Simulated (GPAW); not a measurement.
# Run report: GeCl₂, property calculation

System: GeCl₂, SMILES [Cl][Ge][Cl].
Method: WC/dzp, RKS, scalar-relativistic datasets + spin-orbit (GPAW 26.7.0).

The geometry comes from this level: GFN2-xTB.

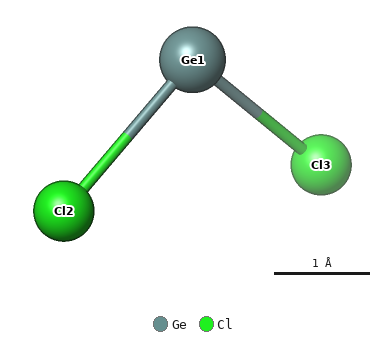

The structure as given in the input (ball-and-stick view, seen at a tilt; atoms are numbered from 1 in the order of the input). Sticks mark near contacts. Bond lengths as drawn: Cl–Ge 2.16 Å.

**Input file (run.py)**
```python
import numpy as np
from ase.io.zmatrix import parse_zmatrix
from ase.units import Debye
from gpaw import GPAW, setup_paths
from gpaw.atom.configurations import parameters
from gpaw.atom.generator import Generator
from gpaw.spinorbit import soc_eigenstates

# Structure
zmat = """
Ge
Cl 1 r2
Cl 1 r3 2 a3
"""
values = dict(r2=2.162407, r3=2.162016, a3=99.51574)
system = parse_zmatrix(zmat, defs=values)
system.set_cell([13.0, 13.0, 13.0])
system.center()

# Generate the setups first
for symbol in ["Cl", "Ge"]:
    Generator(symbol, xcname="WC", scalarrel=True, nofiles=True, txt=None).run(**parameters[symbol])
setup_paths.insert(0, ".")

# Ground state
dft = GPAW(mode="lcao",
           maxiter=100,
           xc="WC",
           h=0.18,
           symmetry="off",
           mixer={"name": "msr1", "beta": 0.1, "nmaxold": 3, "weight": 100.0},
           basis="dzp",
           txt="-")
system.calc = dft

energy = system.get_potential_energy()
print(f"Energy = {energy:.5f} eV")
forces = system.get_forces()
print("Forces (eV/Ang)")
for symbol, f in zip(system.symbols, forces):
    print(f'{symbol:2} {f[0]:9.4f} {f[1]:9.4f} {f[2]:9.4f}')
dipole = system.get_dipole_moment() / Debye
print(f"Dipole = {np.linalg.norm(dipole):.3f} D")
homo, lumo = dft.get_homo_lumo()
print(f"HOMO = {homo:.3f} eV")
print(f"LUMO = {lumo:.3f} eV")
print(f"Gap: {lumo - homo:.3f} eV")

soc = soc_eigenstates(dft)
soc_levels = soc.eigenvalues()[0]
print("Levels with spin-orbit coupling (eV):")
print(soc_levels.round(3))
```

Hardware: 1 thread of Intel Xeon (Granite Rapids), 64 GiB of memory available, shared host.

Launch command:
```bash
python3 run.py
```

**What the program printed**
```
__  _  _
 | _ |_)|_||  |
 |__||  | ||/\| - 26.7.0

units:  Angstrom and eV
cores:  1
OpenMP: False

Versions:
  Python: 3.12.14
  ASE:    3.29.0
  Numpy:  2.5.5
  Scipy:  1.18.1
  Libxc:  7.0.0

        _gpaw.cpython-312-x86_64-linux-gnu.so

Input parameters:
  mode=LCAO(),
  basis={'default': 'dzp'},
  h=0.18,
  maxiter=100,
  mixer=MSR1(name='msr1', nmaxold=3, beta=0.1, reg=0.005, gb_scale=1.0, max_A=0.75, trust_scale=1.0, soft_lim=4.0, hard_lim=6.0, weight=100.0, sigma=0.015, g_ss=None),
  symmetry=Symmetry(point_group=False, time_reversal=False),
  xc=XC(name='WC')
         .-------------------------------.
        /|                               |
       / |                               |
      /  |                               |
     /   |                               |
    /    |                               |
   /     |                               |
  /      |                               |
 *       |                               |
 |       |                               |
 |       |                               |
 |       |         Cl                    |
 |       |                               |
 |       |        Ge   Cl                |
 |       |                               |
 |       |                               |
 |       .-------------------------------.
 |      /                               /
 |     /                               /
 |    /                               /
 |   /                               /
 |  /                               /
 | /                               /
 |/                               /
 *-------------------------------*

Atoms  # Å, Bohr magnetons
|   | symbol |        x |        y |        z |    initial magnetic moments |
|---|--------|----------|----------|----------|-----------------------------|
| 0 |     Ge | 5.597507 | 5.433866 | 6.500000 | ( 0.0000,  0.0000,  0.0000) |
| 1 |     Cl | 7.759914 | 5.433866 | 6.500000 | ( 0.0000,  0.0000,  0.0000) |
| 2 |     Cl | 5.240086 | 7.566134 | 6.500000 | ( 0.0000,  0.0000,  0.0000) |

Unit cell  # Å
| periodic |         x |         y |         z |   lengths |    angles |
|----------|-----------|-----------|-----------|-----------|-----------|
|       no | 13.000000 |  0.000000 |  0.000000 | 13.000000 | 90.000000 |
|       no |  0.000000 | 13.000000 |  0.000000 | 13.000000 | 90.000000 |
|       no |  0.000000 |  0.000000 | 13.000000 | 13.000000 | 90.000000 |

Number of symmetries: 1
Symmetry operations  # r_c * U_cc + t_c -> r_c
|   | kind |            matrix            |
|---|------|------------------------------|
| 0 |  E   |  1, 0, 0,  0, 1, 0,  0, 0, 1 |

BZ-sampling:
  Number of BZ points: 1
  Number of IBZ points: 1

  Monkhorst-Pack size: [1, 1, 1]
  Monkhorst-Pack shift: [0, 0, 0]

K-points  # in reciprocal-cell coordinates
|   |                                coordinates |     weight |
|---|--------------------------------------------|------------|
| 0 | (  0.00000000,   0.00000000,   0.00000000) | 1.00000000 |

basis functions: 39
Spin-components: 1 (collinear spins)
Bands:           12
Projectors:      15
Spin-degeneracy: 2
Datatype:        <class 'float'>

  Storage: CPU
  Wave functions: 3_744 bytes (3_744 per core)

Parallelization:
  kpt:    1
  domain: 1
  band:   1

Density:
  Valence electrons: 18.0
  Components: 1
  Grid points: [72 72 72]
  Charge: 0.0  # |e|

Potential:
  Grid points: [72 72 72]

species:
  Ge:
    name:    Germanium
    Z:       32.0
    valence: 4
    core:    28
    charge:  0.0  # [|e|]
    file:    Ge.WC
    compensation charges:
      type: gauss
      rc: 0.32  # [Å]
      lmax: 2
    cutoffs:
      filter: 1.77  # [Å]
      core: 3.42  # [Å]
    projectors
    | kind |    occ | energy [eV] | rcut [Å] |
    |------|--------|-------------|----------|
    |   4s |  2.000 |     -11.762 |    1.005 |
    |   4p |  2.000 |      -3.894 |    1.005 |
    |    s |        |      15.449 |    1.005 |
    |    p |        |      23.318 |    1.005 |
    |    d |        |       0.000 |    1.005 |

    LCAO basis set for Ge:
      Name: dzp
      File: Ge.dzp.basis.gz
      Number of radial functions: 5
      Number of spherical harmonics: 13
        l=0, rc=6.6406 Bohr: 4s-sz confined orbital
        l=1, rc=8.9688 Bohr: 4p-sz confined orbital
        l=0, rc=3.7500 Bohr: 4s-dz split-valence wave
        l=1, rc=5.3281 Bohr: 4p-dz split-valence wave
        l=2, rc=8.9688 Bohr: d-type Gaussian polarization
      Number of RI-basis functions 0

  Cl:
    name:    Chlorine
    Z:       17.0
    valence: 7
    core:    10
    charge:  0.0  # [|e|]
    file:    Cl.WC
    compensation charges:
      type: gauss
      rc: 0.25  # [Å]
      lmax: 2
    cutoffs:
      filter: 1.40  # [Å]
      core: 1.49  # [Å]
    projectors
    | kind |    occ | energy [eV] | rcut [Å] |
    |------|--------|-------------|----------|
    |   3s |  2.000 |     -20.629 |    0.794 |
    |   3p |  5.000 |      -8.568 |    0.794 |
    |    s |        |       6.582 |    0.794 |
    |    p |        |      18.643 |    0.794 |
    |    d |        |       0.000 |    0.794 |

    LCAO basis set for Cl:
      Name: dzp
      File: Cl.dzp.basis.gz
      Number of radial functions: 5
      Number of spherical harmonics: 13
        l=0, rc=5.1719 Bohr: 3s-sz confined orbital
        l=1, rc=6.2656 Bohr: 3p-sz confined orbital
        l=0, rc=2.8281 Bohr: 3s-dz split-valence wave
        l=1, rc=3.5156 Bohr: 3p-dz split-valence wave
        l=2, rc=6.2656 Bohr: d-type Gaussian polarization
      Number of RI-basis functions 0

Reference energy: -82179.129984  # eV

eigensolver:
  <gpaw.new.lcao.eigensolver.LCAOEigensolver object at 0x704423bcb470>
density mixing:
  MSR1-Mixer
  Pratt-step length: 0.1
  Maximum mixing coefficient: 0.75
  Old densities: 3
  SVD Regularization: 0.005
  Good broyden scale: 1.0
  Trust region scale: 1.0
  Backstep threshold: 4.0
  History deletion threshold: 6.0
  Fourier metric: weight=100.0, sigma=0.015

occupation numbers:
  # Zero width

FastPoissonSolver using
    Stencil: 6*3+1=19 point O(h^6) finite-difference Laplacian
    FFT axes: []
    FST axes: [np.int64(0), np.int64(1), np.int64(2)]

xc functional:
  name: WC with 2 nearest neighbor stencil
interpolation: tri-quintic # 5. degree polynomial

         .-------------------------------.
        /|                               |
       / |                               |
      /  |                               |
     /   |                               |
    /    |                               |
   /     |                               |
  /      |                               |
 *       |                               |
 |       |                               |
 |       |                               |
 |       |         Cl                    |
 |       |                               |
 |       |        Ge   Cl                |
 |       |                               |
 |       |                               |
 |       .-------------------------------.
 |      /                               /
 |     /                               /
 |    /                               /
 |   /                               /
 |  /                               /
 | /                               /
 |/                               /
 *-------------------------------*

Atoms  # Å, Bohr magnetons
|   | symbol |        x |        y |        z |    initial magnetic moments |
|---|--------|----------|----------|----------|-----------------------------|
| 0 |     Ge | 5.597507 | 5.433866 | 6.500000 | ( 0.0000,  0.0000,  0.0000) |
| 1 |     Cl | 7.759914 | 5.433866 | 6.500000 | ( 0.0000,  0.0000,  0.0000) |
| 2 |     Cl | 5.240086 | 7.566134 | 6.500000 | ( 0.0000,  0.0000,  0.0000) |

Unit cell  # Å
| periodic |         x |         y |         z |   lengths |    angles |
|----------|-----------|-----------|-----------|-----------|-----------|
|       no | 13.000000 |  0.000000 |  0.000000 | 13.000000 | 90.000000 |
|       no |  0.000000 | 13.000000 |  0.000000 | 13.000000 | 90.000000 |
|       no |  0.000000 |  0.000000 | 13.000000 | 13.000000 | 90.000000 |

Number of symmetries: 1
Symmetry operations  # r_c * U_cc + t_c -> r_c
|   | kind |            matrix            |
|---|------|------------------------------|
| 0 |  E   |  1, 0, 0,  0, 1, 0,  0, 0, 1 |

BZ-sampling:
  Number of BZ points: 1
  Number of IBZ points: 1

  Monkhorst-Pack size: [1, 1, 1]
  Monkhorst-Pack shift: [0, 0, 0]

K-points  # in reciprocal-cell coordinates
|   |                                coordinates |     weight |
|---|--------------------------------------------|------------|
| 0 | (  0.00000000,   0.00000000,   0.00000000) | 1.00000000 |

basis functions: 39
Spin-components: 1 (collinear spins)
Bands:           12
Projectors:      15
Spin-degeneracy: 2
Datatype:        <class 'float'>

  Storage: CPU
  Wave functions: 3_744 bytes (3_744 per core)

Parallelization:
  kpt:    1
  domain: 1
  band:   1

Density:
  Valence electrons: 18.0
  Components: 1
  Grid points: [72 72 72]
  Charge: 0.0  # |e|

Potential:
  Grid points: [72 72 72]

species:
  Ge:
    name:    Germanium
    Z:       32.0
    valence: 4
    core:    28
    charge:  0.0  # [|e|]
    file:    Ge.WC
    compensation charges:
      type: gauss
      rc: 0.32  # [Å]
      lmax: 2
    cutoffs:
      filter: 1.77  # [Å]
      core: 3.42  # [Å]
    projectors
    | kind |    occ | energy [eV] | rcut [Å] |
    |------|--------|-------------|----------|
    |   4s |  2.000 |     -11.762 |    1.005 |
    |   4p |  2.000 |      -3.894 |    1.005 |
    |    s |        |      15.449 |    1.005 |
    |    p |        |      23.318 |    1.005 |
    |    d |        |       0.000 |    1.005 |

    LCAO basis set for Ge:
      Name: dzp
      File: Ge.dzp.basis.gz
      Number of radial functions: 5
      Number of spherical harmonics: 13
        l=0, rc=6.6406 Bohr: 4s-sz confined orbital
        l=1, rc=8.9688 Bohr: 4p-sz confined orbital
        l=0, rc=3.7500 Bohr: 4s-dz split-valence wave
        l=1, rc=5.3281 Bohr: 4p-dz split-valence wave
        l=2, rc=8.9688 Bohr: d-type Gaussian polarization
      Number of RI-basis functions 0

  Cl:
    name:    Chlorine
    Z:       17.0
    valence: 7
    core:    10
    charge:  0.0  # [|e|]
    file:    Cl.WC
    compensation charges:
      type: gauss
      rc: 0.25  # [Å]
      lmax: 2
    cutoffs:
      filter: 1.40  # [Å]
      core: 1.49  # [Å]
    projectors
    | kind |    occ | energy [eV] | rcut [Å] |
    |------|--------|-------------|----------|
    |   3s |  2.000 |     -20.629 |    0.794 |
    |   3p |  5.000 |      -8.568 |    0.794 |
    |    s |        |       6.582 |    0.794 |
    |    p |        |      18.643 |    0.794 |
    |    d |        |       0.000 |    0.794 |

    LCAO basis set for Cl:
      Name: dzp
      File: Cl.dzp.basis.gz
      Number of radial functions: 5
      Number of spherical harmonics: 13
        l=0, rc=5.1719 Bohr: 3s-sz confined orbital
        l=1, rc=6.2656 Bohr: 3p-sz confined orbital
        l=0, rc=2.8281 Bohr: 3s-dz split-valence wave
        l=1, rc=3.5156 Bohr: 3p-dz split-valence wave
        l=2, rc=6.2656 Bohr: d-type Gaussian polarization
      Number of RI-basis functions 0

Reference energy: -82179.129984  # eV

eigensolver:
  <gpaw.new.lcao.eigensolver.LCAOEigensolver object at 0x704423a46060>
density mixing:
  MSR1-Mixer
  Pratt-step length: 0.1
  Maximum mixing coefficient: 0.75
  Old densities: 3
  SVD Regularization: 0.005
  Good broyden scale: 1.0
  Trust region scale: 1.0
  Backstep threshold: 4.0
  History deletion threshold: 6.0
  Fourier metric: weight=100.0, sigma=0.015

occupation numbers:
  # Zero width

FastPoissonSolver using
    Stencil: 6*3+1=19 point O(h^6) finite-difference Laplacian
    FFT axes: []
    FST axes: [np.int64(0), np.int64(1), np.int64(2)]

xc functional:
  name: WC with 2 nearest neighbor stencil
interpolation: tri-quintic # 5. degree polynomial

Initialization done in: 13.174 s

convergence criteria:
- Maximum [total energy] change in last 3 cyles: 0.0005 eV / valence electron
- Maximum integral of absolute [dens]ity change: 0.0001 electrons / valence electron
- Maximum integral of absolute [eigenst]ate change: 4e-08 eV^2 / valence electron
maximum number of iterations: 100

SCF iterations
|iter     |     time |      energy | eigst |  dens |
|---------|----------|-------------|-------|-------|
|iter:   1| 00:00:13 |   -9.471781 |      c|       |
|iter:   2| 00:00:14 |   -9.321546 |      c| -1.09 |
|iter:   3| 00:00:15 |   -9.077855 |      c| -1.16 |
|iter:   4| 00:00:16 |   -9.071372 |      c| -1.74 |
|iter:   5| 00:00:18 |   -9.070912c|      c| -2.37 |
|iter:   6| 00:00:19 |   -9.070879c|      c| -2.94 |
|iter:   7| 00:00:20 |   -9.070875c|      c| -3.38 |
|iter:   8| 00:00:20 |   -9.070875c|      c| -4.06c|

Converged in 8 steps
SCF loop duration: 7.749 s (0.969 s/step)
Energy contributions relative to reference atoms: (reference = -82179.129984)

Energy contributions:
  Kinetic:          30.791674
  Coulomb:         -28.558619
  Zero:              0.115679
  External:          0.000000
  Xc:              -11.419608
  Entropy:           0.000000
  Spinorbit:         0.000000
  ----------------------------
  Free energy:      -9.070875
  Extrapolated:     -9.070875

dipole moment: (-0.219942, -0.259291, -0.000000)  # |e|*Ang

Fermi level: -5.029
Eigenvalues  # (at kpt = [0.000, 0.000, 0.000])
| band index |      eig [eV] | occ [0-2] |
|------------|---------------|-----------|
|          0 |       -20.568 |     2.000 |
|          1 |       -19.849 |     2.000 |
|          2 |       -12.951 |     2.000 |
|          3 |        -9.362 |     2.000 |
|          4 |        -8.374 |     2.000 |
|          5 |        -8.321 |     2.000 |
|          6 |        -7.565 |     2.000 |
|          7 |        -7.115 |     2.000 |
|          8 |        -6.617 |     2.000 |
|          9 |        -3.441 |     0.000 |
|         10 |        -0.450 |     0.000 |
|         11 |        -0.416 |     0.000 |

Gap: 3.176 eV
Transition (v -> c):
  (s=0, k=0, n=8, [0.00, 0.00, 0.00]) -> (s=0, k=0, n=9, [0.00, 0.00, 0.00])
No difference between direct/indirect transitions
vacuum-level: 0.000  # V
Energy = -9.07087 eV

Forces  # eV/Ang
|        x |        y |        z |
|----------|----------|----------|
| -0.61914 | -0.72810 | -0.00000 |  # Ge   0
|  0.79623 | -0.07636 | -0.00000 |  # Cl   1
| -0.18498 |  0.80742 | -0.00000 |  # Cl   2

Force computation time: 0.102  # s
Forces (eV/Ang)
Ge   -0.6191   -0.7281   -0.0000
Cl    0.7962   -0.0764   -0.0000
Cl   -0.1850    0.8074   -0.0000
Dipole = 1.633 D
HOMO = -6.617 eV
LUMO = -3.441 eV
Gap: 3.176 eV
Levels with spin-orbit coupling (eV):
[-20.568 -20.568 -19.849 -19.849 -12.951 -12.951  -9.364  -9.364  -8.387
  -8.387  -8.311  -8.311  -7.564  -7.564  -7.115  -7.115  -6.615  -6.615
  -3.441  -3.441  -0.474  -0.474  -0.388  -0.388]
```

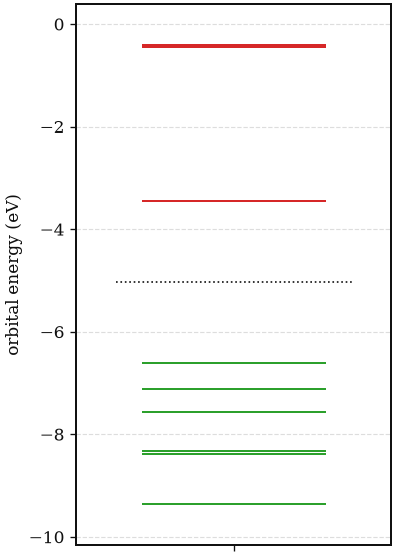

Orbital energies near the frontier; the dotted line parts filled from empty levels, and levels within 0.02 eV of each other stand side by side. Highest filled −6.62 eV, lowest empty −3.44 eV, 3.18 eV apart.

**Results in brief**

- outcome: converged
- energy relative to the program's reference atoms: −9.0709 eV
- basis functions: 39
- largest force: 0.956 eV/Å
- HOMO: −6.62 eV
- LUMO: −3.44 eV
- dipole moment: 1.63 D
- wall time: 22 s
- peak memory: 0.67 GiB

**Notes**

Settings chosen away from the usual ones: mixer set to msr1; beta set to 0.1; nmaxold set to 3; weight set to 100.0. The record of the run, not the program, notes: datasets made with stock radii, not tested.
